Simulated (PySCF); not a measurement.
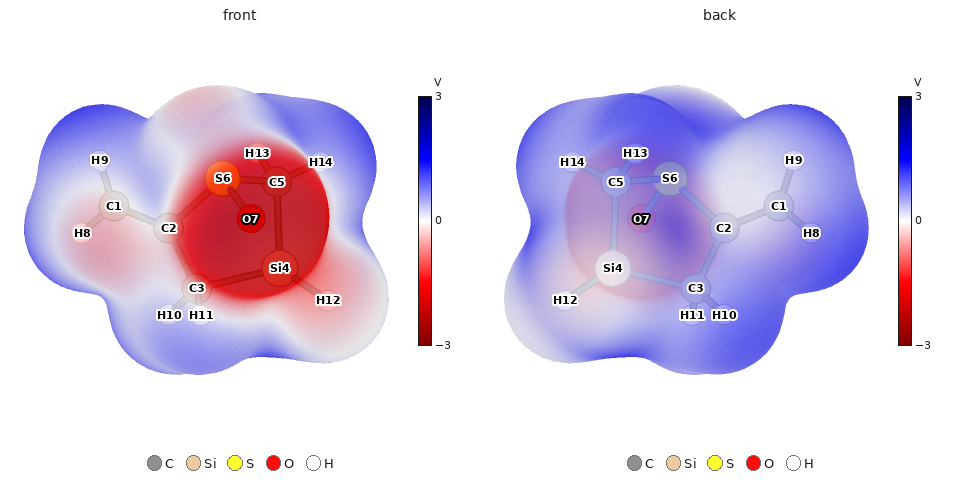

Figure 1: C$_{4}$H$_{7}$OSSi (doublet). The electrostatic potential painted on the density surface at 0.002 e/bohr³, seen from the front and from behind; red is negative and blue positive.

Geometry: GFN2-xTB.

Method: UKS B3LYP, pcH-1 on C H O S Si, non-relativistic, mean-field spin-orbit, GIAO in PySCF.

Input file:

```
{"job": {"kind": "epr", "basis": "pcH-1"}, "charge": 0, "multiplicity": 2}
C      2.033364     0.128210     0.782941
C      0.949885    -0.026855     0.047275
C      0.235185    -1.274149    -0.309634
Si    -1.618630    -0.872680     0.007640
C     -1.412989     0.972120     0.450800
S      0.050936     1.444847    -0.566535
O     -0.347238     1.108679    -1.939735
H      2.566090    -0.709190     1.205339
H      2.436193     1.106442     0.983965
H      0.649812    -2.134361     0.213422
H      0.347609    -1.442546    -1.383503
H     -2.483619    -1.091225    -1.150122
H     -1.162091     1.187864     1.486206
H     -2.245184     1.602372     0.149776
```

Launched as:

```sh
OMP_NUM_THREADS=1 python probes_run.py task.json out
```

**Which sites attract a positive test charge, and which a negative one?**

A positive charge is drawn to the negative regions and a negative charge to the positive ones. The most negative region (about −2.1 V) lies over O7, the most positive (about +1.2 V) over Si4, S6, H8 and H13. O7 is a likely acceptor of a hydrogen bond.

Run time: the PySCF run behind this (14 atoms in its input) took 72 s of wall time on one thread of Arm Neoverse V2, with a peak memory of 1 GiB. The host was shared with other jobs, which can slow a run.
